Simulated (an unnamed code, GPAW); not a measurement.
# Ba2PF (model structure): optical spectrum from first principles

Aim: the dielectric function of Ba2PF (model structure), and the optical constants that follow from it. The cell was made here by substitution or stacking, whether or not such a phase is known. It was built so: All Cl replaced by F and N replaced by P in the R-3m structure of Ba2NCl. The cell is first relaxed with the unnamed code.

Calculated with GPAW 26.7.0; DFT, PBE, plane-wave PAW (GPAW data sets), scalar-relativistic, RPA, optical limit.

## Step 1: The structure

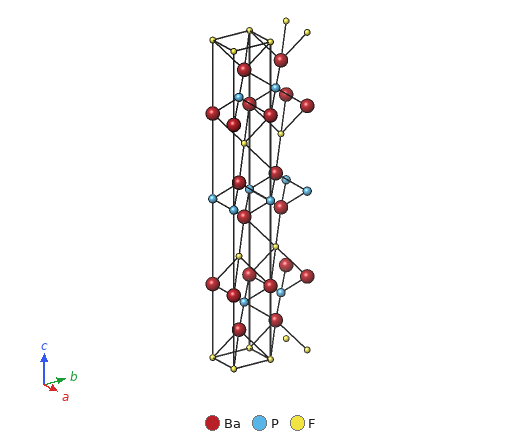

Start, viewed slightly off an axis; barium red, phosphorus blue, fluorine yellow. 1×2×1 cells are drawn. This picture shows the conventional cell, with its axes. Bonds to atoms that aren't drawn are left out. Some periodic images of atoms are drawn too.

## Step 2: Relaxation

Spectra hang on bond lengths, so the cell is first brought to its minimum.

This step: DFT, PBE, plane-wave PAW, default files, scalar-relativistic, relaxation (unnamed code).

Input file input.yaml:

```yaml
crystal:
  lattice:
    - [2.0383775897, 1.1768578501, 7.54520794]
    - [-2.0383775897, 1.1768578501, 7.54520794]
    - [0.0, -2.3537157003, 7.54520794]
  atoms:
    - { symbol: Ba, position: [0.76854418, 0.76854418, 0.76854418] }
    - { symbol: Ba, position: [0.23145582, 0.23145582, 0.23145582] }
    - { symbol: P, position: [0.5, 0.5, 0.5] }
    - { symbol: F, position: [0.0, 0.0, 0.0] }
kpoints:
  mp_grid: { grid: [7, 7, 7] }
scf:
  occupations: { method: fermi_dirac, width: 0.05 }
hamiltonian:
  xc: pbe
output:
  forces: true
  stress: true
relax:
  f_tol: 0.02
  max_steps: 50
  cell: {}
```

The run is started by

```sh
> dft run input.yaml --threads 1 --pin off --max-ram 4096MiB --backend cpu --events-out ev --progress --plain --runs-dir out
```

Numbers of over 12 decimals in the logs are rounded to 6 here.

Log:

```text
basis.fft_grid_basis auto: the FFT boxes are laid along the combinations [[1, 0, -1], [0, 1, -1], [0, 0, 1]] of the cell's own vectors, 4.077, 4.077 and 7.904 Å long. The dense box has 30×30×54 points. Along the cell's own vectors, as sized, it would have 54×54×54, 3.24 times as many. Of the 12 symmetry operations that the crystal satisfies within crystal.symmetry.tolerance (time reversal apart; of a slab, those that [...]
Engine: dft, aarch64-unknown-linux-gnu
Pseudopotentials: kind: paw
Pseudopotential: Ba, paw, valence charge 10, recommended cutoff 420 eV (normal), Ba.paw
Pseudopotential: P, paw, valence charge 5, recommended cutoff 420 eV (normal), P.paw
Pseudopotential: F, paw, valence charge 7, recommended cutoff 420 eV (normal), F.paw
Functional definition: PBE
  parameter kappa = 0.804
  parameter beta = 0.066725
  exchange = pbe_x(kappa = kappa, mu = beta*pi^2/3)
  correlation = pbe_c(beta = beta)
Crystal: 4 atoms, lattice volume = 108.600 Å³
Basis set: ecut = 420 eV, 2095 PW (Γ), FFT grids on a1−a3, a2−a3, a3, exchange–correlation on 60×60×108 points (8 copies of the dense FFT grid, shifted against one another)
Bands: 20, of which v1, the nominal top of the filled ones, is band 16 counted from 1 (15 counted from 0)
Symmetry: 12 space group operations
Space group: R-3m (ITA 166), of the structure as read, at distance tolerance 4.8e-5 Å
k-points: 44 of 343
Non-local potential: Ba, projectors of the file, l = 0: 3, l = 1: 2, l = 2: 2, l = 3: 2
Non-local potential: P, projectors of the file, l = 0: 2, l = 1: 2, l = 2: 2
Non-local potential: F, projectors of the file, l = 0: 2, l = 1: 2, l = 2: 1
PAW form: soft (Blöchl's): semilocal exchange-correlation on the pseudo side does not see the compensation charge
PAW one-centre angular grid: Ba, 194 points (default); XC on 64 Gauss nodes
PAW one-centre angular grid: P, 110 points (default); XC on 64 Gauss nodes
PAW one-centre angular grid: F, 110 points (default); XC on 64 Gauss nodes
Initial density: superposition of atomic densities (neutral atoms: chi_scale 0, normalization atom), corrected by the library's trained network
Initial wavefunctions: pseudopotential atomic-orbital guess
Functional: x = pbe(κ = 0.804, μ = 0.219515), c = pbe(β = 0.066725)
SCF iter   1: F=—  HF=-13465.778674 eV  |F-HF|=—  |Δ(HF+E_count)|=         —  Δρ=3.56e-3  dr2=1.50e-2  ethr=1.77e-3  ⟨swp⟩=8.5  Hψ=5853  notcnv=0
preconditioner: auto → Resta (q_TF=auto, 2.226 Å⁻¹)  ε∞=4.1  [insulator: Δε(μ)=1.042 eV  Ē_g=10.238 eV  σ=0.050 eV  W_gap=1.00  n_scr=22 (ndim 8)  ℏωp=18.2 eV  f_vac=0.070  D(μ)=0.00/eV (n_scr^D=0)  ε∞_Penn≈4.1]
SCF iter   2: F=—  HF=-13465.776820 eV  |F-HF|=—  |Δ(HF+E_count)|=   1.85e-3  Δρ=2.02e-3  dr2=3.11e-3  ethr=4.68e-5  ⟨swp⟩=2.0  Hψ=1661  notcnv=0
SCF iter   3: F=—  HF=-13465.776989 eV  |F-HF|=—  |Δ(HF+E_count)|=   1.69e-4  Δρ=9.36e-4  dr2=1.03e-3  ethr=9.73e-6  ⟨swp⟩=2.0  Hψ=1377  notcnv=0
SCF iter   4: F=—  HF=-13465.777113 eV  |F-HF|=—  |Δ(HF+E_count)|=   1.25e-4  Δρ=2.25e-4  dr2=6.84e-5  ethr=3.23e-6  ⟨swp⟩=2.2  Hψ=1236  notcnv=0
SCF iter   5: F=—  HF=-13465.777139 eV  |F-HF|=—  |Δ(HF+E_count)|=   2.56e-5  Δρ=6.17e-5  dr2=3.71e-6  ethr=2.14e-7  ⟨swp⟩=3.0  Hψ=1660  notcnv=0
SCF iter   6: F=-13465.777142 eV  HF=-13465.777142 eV  |F-HF|=8.36e-8  |Δ(HF+E_count)|=   3.54e-6  Δρ=9.13e-6  dr2=9.03e-8  ethr=3.13e-10  ⟨swp⟩=4.4  Hψ=4622  notcnv=0
SCF 1 converged in 6 iterations: F = -13465.777142 eV  dr2 = 9.03e-8
  greatest PAW one-centre occupation: 0.957 electrons in one spin orbital (limit 2), on the Ba atom at site 1 (counted from 0), in its partial waves of l = 0
relax step   1: F+E_penalty+E_count = -13465.77714241 eV  Δ(F+E_penalty+E_count) = +0.000e0 eV  max|allowed force component| = 5.160e0 eV/Å  Δτ_max = 0.0000 Å  P = +17.635 GPa  Ω = 108.600 Å³  (6 SCF iters, dr2 threshold 1.00e-7 eV, accepted)
Crystal: 4 atoms, lattice volume = 114.865 Å³
Basis set: ecut = 420 eV, 2227 PW (Γ), FFT grids on a1−a3, a2−a3, a3, exchange–correlation on 60×60×108 points (8 copies of the dense FFT grid, shifted against one another)
Initial density: handed on by an earlier stage of this run
Initial wavefunctions: those handed on with the density
SCF iter   1: F=—  HF=-13467.986550 eV  |F-HF|=—  |Δ(HF+E_count)|=         —  Δρ=1.90e-2  dr2=1.48e0  ethr=3.10e-3  ⟨swp⟩=8.8  Hψ=5528  notcnv=0
preconditioner: auto → Resta (q_TF=auto, 2.205 Å⁻¹)  ε∞=4.0  [insulator: Δε(μ)=0.690 eV  Ē_g=10.281 eV  σ=0.050 eV  W_gap=1.00  n_scr=22 (ndim 8)  ℏωp=17.7 eV  f_vac=0.036  D(μ)=0.01/eV (n_scr^D=0)  ε∞_Penn≈4.0]
SCF iter   2: F=—  HF=-13467.679204 eV  |F-HF|=—  |Δ(HF+E_count)|=   3.07e-1  Δρ=6.73e-3  dr2=1.22e-1  ethr=3.10e-3  ⟨swp⟩=3.0  Hψ=1685  notcnv=0
SCF iter   3: F=—  HF=-13467.657500 eV  |F-HF|=—  |Δ(HF+E_count)|=   2.17e-2  Δρ=3.20e-3  dr2=1.55e-2  ethr=3.83e-4  ⟨swp⟩=3.8  Hψ=2140  notcnv=0
SCF iter   4: F=—  HF=-13467.654944 eV  |F-HF|=—  |Δ(HF+E_count)|=   2.56e-3  Δρ=1.54e-3  dr2=2.40e-3  ethr=4.84e-5  ⟨swp⟩=2.1  Hψ=1721  notcnv=0
SCF iter   5: F=—  HF=-13467.654567 eV  |F-HF|=—  |Δ(HF+E_count)|=   3.77e-4  Δρ=3.04e-4  dr2=1.40e-4  ethr=7.50e-6  ⟨swp⟩=2.0  Hψ=1564  notcnv=0
SCF iter   6: F=—  HF=-13467.654561 eV  |F-HF|=—  |Δ(HF+E_count)|=   6.31e-6  Δρ=1.00e-4  dr2=1.12e-5  ethr=4.38e-7  ⟨swp⟩=2.8  Hψ=1596  notcnv=0
SCF iter   7: F=-13467.654564 eV  HF=-13467.654563 eV  |F-HF|=5.72e-7  |Δ(HF+E_count)|=   2.79e-6  Δρ=1.69e-5  dr2=2.99e-7  ethr=1.25e-9  ⟨swp⟩=5.0  Hψ=4904  notcnv=0
SCF 2 converged in 7 iterations: F = -13467.654564 eV  dr2 = 2.99e-7
  greatest PAW one-centre occupation: 0.956 electrons in one spin orbital (limit 2), on the Ba atom at site 1 (counted from 0), in its partial waves of l = 0
relax step   2: F+E_penalty+E_count = -13467.65456394 eV  Δ(F+E_penalty+E_count) = -1.877e0 eV  max|allowed force component| = 2.082e0 eV/Å  Δτ_max = 0.1950 Å  P = +6.730 GPa  Ω = 114.865 Å³  energy of the carried Pulay correction = -4.418e-3 eV  (7 SCF iters, dr2 threshold 4.00e-7 eV, accepted)
Crystal: 4 atoms, lattice volume = 118.703 Å³
Basis set: ecut = 420 eV, 2317 PW (Γ), FFT grids on a1−a3, a2−a3, a3, exchange–correlation on 60×60×108 points (8 copies of the dense FFT grid, shifted against one another)
iter 1 solved again at ethr=1.27e-3 eV; its pass at ethr=3.10e-3 eV (dr2=4.08e-1 eV) is discarded
SCF iter   1: F=—  HF=-13468.324458 eV  |F-HF|=—  |Δ(HF+E_count)|=         —  Δρ=1.04e-2  dr2=4.14e-1  ethr=1.27e-3  ⟨swp⟩=1.1  Hψ=7349  notcnv=0
[...]
SCF iter   6: F=—  HF=-13468.237881 eV  |F-HF|=—  |Δ(HF+E_count)|=   1.78e-5  Δρ=4.80e-5  dr2=5.40e-6  ethr=1.81e-7  ⟨swp⟩=2.0  Hψ=1584  notcnv=0
SCF iter   7: F=—  HF=-13468.237882 eV  |F-HF|=—  |Δ(HF+E_count)|=   4.94e-7  Δρ=1.92e-5  dr2=5.84e-7  ethr=1.69e-8  ⟨swp⟩=2.7  Hψ=1812  notcnv=0
SCF iter   8: F=-13468.237882 eV  HF=-13468.237882 eV  |F-HF|=6.47e-8  |Δ(HF+E_count)|=   2.06e-7  Δρ=4.39e-6  dr2=3.18e-8  ethr=1.25e-9  ⟨swp⟩=5.6  Hψ=4072  notcnv=0
SCF 3 converged in 8 iterations: F = -13468.237882 eV  dr2 = 3.18e-8
relax step   3: F+E_penalty+E_count = -13468.23788185 eV  Δ(F+E_penalty+E_count) = -5.833e-1 eV  max|allowed force component| = 7.080e-1 eV/Å  Δτ_max = 0.1325 Å  P = +2.126 GPa  Ω = 118.703 Å³  energy of the carried Pulay correction = -7.004e-3 eV  (8 SCF iters, dr2 threshold 4.00e-7 eV, accepted)
[... from here on, the SCF cycles and remarks between the steps are left out ...]
relax step   4: F+E_penalty+E_count = -13468.36318522 eV  Δ(F+E_penalty+E_count) = -1.253e-1 eV  max|allowed force component| = 3.187e-1 eV/Å  Δτ_max = 0.0695 Å  P = +0.354 GPa  Ω = 120.105 Å³  energy of the carried Pulay correction = -7.928e-3 eV  (7 SCF iters, dr2 threshold 4.00e-7 eV, accepted)
relax step   5: F+E_penalty+E_count = -13468.37921977 eV  Δ(F+E_penalty+E_count) = -1.603e-2 eV  max|allowed force component| = 3.794e-2 eV/Å  Δτ_max = 0.0461 Å  P = -0.170 GPa  Ω = 119.632 Å³  energy of the carried Pulay correction = -7.618e-3 eV  (7 SCF iters, dr2 threshold 4.00e-7 eV, accepted)
relax step   6: F+E_penalty+E_count = -13468.38143047 eV  Δ(F+E_penalty+E_count) = -2.211e-3 eV  max|allowed force component| = 1.247e-3 eV/Å  Δτ_max = 0.0151 Å  P = -0.093 GPa  Ω = 118.796 Å³  energy of the carried Pulay correction = -7.066e-3 eV  (6 SCF iters, dr2 threshold 1.97e-7 eV, accepted)
relax step   7: F+E_penalty+E_count = -13468.38178130 eV  Δ(F+E_penalty+E_count) = -3.508e-4 eV  max|allowed force component| = 1.881e-3 eV/Å  Δτ_max = 0.0035 Å  P = -0.010 GPa  Ω = 118.439 Å³  energy of the carried Pulay correction = -6.830e-3 eV  (6 SCF iters, dr2 threshold 2.36e-8 eV, accepted)
relax step   8: F+E_penalty+E_count = -13468.42250346 eV  Δ(F+E_penalty+E_count) = -4.072e-2 eV  max|allowed force component| = 3.320e-3 eV/Å  Δτ_max = 0.0000 Å  P = +0.486 GPa  Ω = 118.439 Å³  stress off target by 7.06e-1 GPa  SCF on the basis re-selected at this cell (its energy is not comparable with the rows above)  (8 SCF iters)
relax step   9: F+E_penalty+E_count = -13468.42686234 eV  Δ(F+E_penalty+E_count) = -4.359e-3 eV  max|allowed force component| = 2.079e-2 eV/Å  Δτ_max = 0.0010 Å  P = +0.118 GPa  Ω = 119.526 Å³  energy of the carried Pulay correction = -7.298e-4 eV  (6 SCF iters, dr2 threshold 4.00e-7 eV, accepted)
relax step  10: F+E_penalty+E_count = -13468.42677412 eV  Δ(F+E_penalty+E_count) = +8.822e-5 eV  max|allowed force component| = 8.449e-4 eV/Å  Δτ_max = 0.0013 Å  P = -0.003 GPa  Ω = 119.839 Å³  energy of the carried Pulay correction = -9.541e-4 eV  (6 SCF iters, dr2 threshold 3.60e-8 eV, accepted)
Basis set: ecut = 420 eV, 2345 PW (Γ), FFT grids on a1−a3, a2−a3, a3, exchange–correlation on 64×64×100 points (8 copies of the dense FFT grid, shifted against one another)
iter 1 solved again at ethr=4.08e-6 eV; its pass at ethr=3.10e-3 eV (dr2=1.31e-3 eV) is discarded
SCF iter   1: F=—  HF=-13468.427922 eV  |F-HF|=—  |Δ(HF+E_count)|=         —  Δρ=8.22e-5  dr2=1.20e-6  ethr=4.08e-6  ⟨swp⟩=2.5  Hψ=7686  notcnv=0
eigensolver tolerance schedule: the retry pair's looser diagonalisation over-reported the residual by 1091.22 of it (diagonalisation noise at an unbounded share of the residual, at the tolerance the schedule requests for it); recorded, not acted on — ethr = c·dr2/N_el stays at c = 1.0e-1
preconditioner: auto → Resta (q_TF=auto, 2.189 Å⁻¹)  ε∞=3.7  [insulator: Δε(μ)=1.197 eV  Ē_g=10.461 eV  σ=0.050 eV  W_gap=1.00  n_scr=22 (ndim 8)  ℏωp=17.3 eV  f_vac=0.000  D(μ)=0.00/eV (n_scr^D=0)  ε∞_Penn≈3.7]
SCF iter   2: F=—  HF=-13468.427918 eV  |F-HF|=—  |Δ(HF+E_count)|=   4.48e-6  Δρ=3.88e-5  dr2=5.01e-7  ethr=3.74e-9  ⟨swp⟩=3.0  Hψ=1702  notcnv=0
SCF iter   3: F=—  HF=-13468.427921 eV  |F-HF|=—  |Δ(HF+E_count)|=   2.75e-6  Δρ=1.96e-5  dr2=6.12e-8  ethr=1.57e-9  ⟨swp⟩=2.0  Hψ=1400  notcnv=0
SCF iter   4: F=—  HF=-13468.427921 eV  |F-HF|=—  |Δ(HF+E_count)|=   7.92e-7  Δρ=1.30e-6  dr2=2.43e-9  ethr=1.91e-10  ⟨swp⟩=2.0  Hψ=1429  notcnv=0
SCF iter   5: F=—  HF=-13468.427921 eV  |F-HF|=—  |Δ(HF+E_count)|=  1.82e-12  Δρ=6.56e-7  dr2=4.26e-10  ethr=7.61e-12  ⟨swp⟩=2.0  Hψ=1091  notcnv=0
SCF iter   6: F=-13468.427921 eV  HF=-13468.427921 eV  |F-HF|=2.55e-11  |Δ(HF+E_count)|=  2.42e-10  Δρ=1.31e-7  dr2=2.63e-11  ethr=1.00e-12  ⟨swp⟩=4.0  Hψ=4372  notcnv=0
SCF 11 converged in 6 iterations: F = -13468.427921 eV  dr2 = 2.63e-11
relax step  11: F+E_penalty+E_count = -13468.42792135 eV  Δ(F+E_penalty+E_count) = -1.147e-3 eV  max|allowed force component| = 9.137e-4 eV/Å  Δτ_max = 0.0000 Å  P = +0.003 GPa  Ω = 119.839 Å³  stress off target by 1.78e-2 GPa  SCF on the basis re-selected at this cell (its energy is not comparable with the rows above)  (6 SCF iters)
basis re-selected at this cell: Δ(F+E_penalty+E_count) = -1.147e-3 eV, ΔP = +0.006 GPa vs the last step (what re-selecting the basis moved, of the pressure what is left beyond the Pulay correction that the steps carried, after the strain that the cell walked since its last selection, with what the two solves' SCF thresholds leave and, on support functions, any second-order correction that the steps lacked; it is no measure of the basis error at this ecutwfc). The dense FFT grid was sized anew with the basis: this SCF ran on 32×32×50 points, the steps before it on 30×30×50, so part of this shift can come from that change (see relax.cell in the input reference). [rest of the remark cut]
SCF converged after 6 iterations
Free energy (F): -13468.427921 eV
Harris-Foulkes:  -13468.427921 eV  (|F-HF|=2.55e-11)
Internal energy: -13468.427920 eV  (E = F + TS)
E sigma→0 (E₀):  -13468.427921 eV
Entropy (-TS):   -0.000001 eV (-0.000 meV/atom)
Fermi energy:    7.512923 eV
--- Per-component energies (eV) ---
  E_band       = -126.935662
  E_kinetic    = 613.734163
  E_local      = -1323.888089  (includes V_loc(G=0)·N_el)
  E_nonlocal   = 221.407244
  E_hartree    = 471.492074
  E_xc         = -479.255087
  E_vxc        = -436.556651  (∫ρ·V_xc dr)
  E_paw        = -11221.139261  (= ΣΔE_a)
  E_vpaw       = -144.618546  (= ΣTr[D̂ρ^β])
  E_aug_tail   = 0.002042  (compensation charges beyond the density's cutoff)
  E_ewald      = -1750.781007
  E_smearing   = -0.000001  (= −TS)
  E_closure    = -0.000000  (closes the sum)
  Σ components = -13468.427921   (vs F -13468.427921, Δ=0.00e0)
--- Forces (eV/Å), atoms counted from 1 ---
  atom   1  Ba    -0.00000000    -0.00000000     0.00091372
  atom   2  Ba     0.00000000     0.00000000    -0.00091372
  atom   3  P     -0.00000000     0.00000000     0.00000000
  atom   4  F     -0.00000000     0.00000000     0.00000000
  max |Σ_I F_I| component: 2.02e-18 eV/Å
--- Stress (GPa, compression-positive) ---
        0.013695       0.000000      -0.000000
        0.000000       0.013695       0.000000
       -0.000000       0.000000      -0.017750
  P = ⅓ Tr σ = 0.0032 GPa (0.032 kbar)
--- Relaxed structure (9 steps of the walk, 9 accepted, 2 SCFs on fresh bases) ---
  F+E_penalty+E_count = -13468.42792135 eV   max|allowed force component| = 9.137e-4 eV/Å   (the final SCF, on the basis selected at the relaxed cell)
  cell:  # Å, volume = 119.8387 Å³
    - [2.255601, 1.302272, 6.799576]
    - [-2.255601, 1.302272, 6.799576]
    - [0, -2.604544, 6.799576]
  atoms:
    - { symbol: Ba, position: [0.748134, 0.748134, 0.748134] }
    - { symbol: Ba, position: [0.251866, 0.251866, 0.251866] }
    - { symbol: P, position: [0.500000, 0.500000, 0.5] }
    - { symbol: F, position: [1.878800891647949e-18, 1.878800891647949e-18, 1.8788008916108874e-18] }
```

Elapsed: 1.9 min, on 1 thread of Arm Neoverse N1, shared host; peak memory 0.42 GiB.

The steps of the relaxation:

| step | energy less that of the first step (eV) | largest force component (eV/Å) | pressure (GPa) | volume (Å³) |
| --- | --- | --- | --- | --- |
| 1 | 0.0000 | 5.1596 | 17.64 | 108.60 |
| 2 | -1.8774 | 2.0818 | 6.73 | 114.87 |
| 3 | -2.4607 | 0.7079 | 2.13 | 118.70 |
| 4 | -2.5860 | 0.3187 | 0.35 | 120.10 |
| 5 | -2.6021 | 0.0379 | -0.17 | 119.63 |
| 6 | -2.6043 | 0.0012 | -0.09 | 118.80 |
| 7 | -2.6046 | 0.0019 | -0.01 | 118.44 |
| 8* | -2.6454 | 0.0033 | 0.49 | 118.44 |
| 9 | -2.6497 | 0.0208 | 0.12 | 119.53 |
| 10 | -2.6496 | 0.0008 | 0.00 | 119.84 |
| 11* | -2.6508 | 0.0009 | 0.00 | 119.84 |

Relaxation steps marked * repeat the geometry before them on a plane-wave basis chosen anew for their cell, so energy and pressure can jump there.

Forces are held to the 12 operations that the run works with; a distortion that breaks them can't arise in this run.

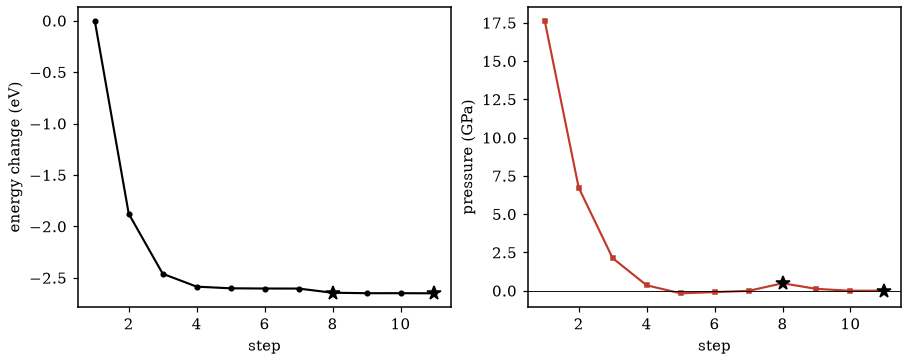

Energy and pressure along the relaxation. Stars mark steps on a basis chosen anew.

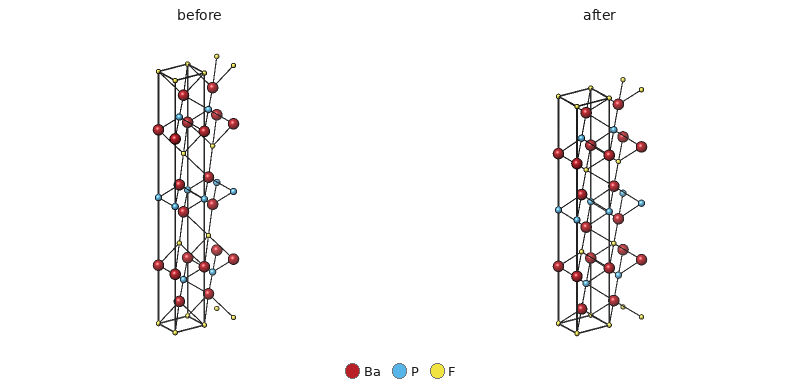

The structure before and after the relaxation, drawn at the same scale. Bonds to atoms that aren't drawn are left out.

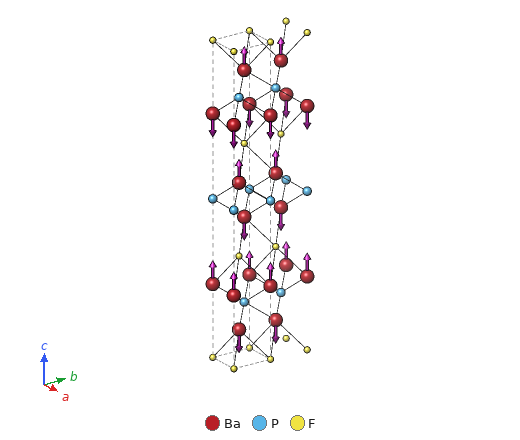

Displacements in the relaxation, exaggerated, measured against the changing cell; the longest in the cell stands for 0.42 Å. Bonds to atoms that aren't drawn are left out. 1×2×1 conventional cells are drawn. Some periodic images of atoms are drawn too.

| conventional cell, symmetrised | before | after | change |
| --- | --- | --- | --- |
| a (Å) | 4.077 | 4.511 | +10.7 % |
| b (Å) | 4.077 | 4.511 | +10.7 % |
| c (Å) | 22.636 | 20.399 | -9.9 % |
| volume (Å³/atom) | 27.15 | 29.96 | +10.3 % |

The atoms that moved most (Å, as changes of fractional coordinates times the final cell):

| atom | dx | dy | dz | length |
| --- | --- | --- | --- | --- |
| Ba1 | 0.000 | 0.000 | -0.416 | 0.416 |
| Ba2 | 0.000 | 0.000 | 0.416 | 0.416 |

The relaxed structure:

```xyz
4
Lattice="2.2556 1.3023 6.7996 -2.2556 1.3023 6.7996 0.0000 -2.6045 6.7996" Properties=species:S:1:pos:R:3 pbc="T T T"
Ba    0.0000    0.0000   15.2610
Ba    0.0000    0.0000    5.1377
P     0.0000    0.0000   10.1994
F     0.0000    0.0000    0.0000
```

The relaxation ends with a largest force component of 9.1e-4 eV/Å and a pressure of 0.00 GPa.

[end of part 1 of 3]

[Machine, clock and banner lines and Python warnings are left out of the logs.]

[Logs are printed without paths, hosts, clocks, repeated set-up lines and the standing remarks that a program may print on its own settings, such as how far it seeks lower states.]

[Hosts, paths, dates, database ids (printed as entryN), source tags and the programs' standing remarks are cut or masked in the printed files.]
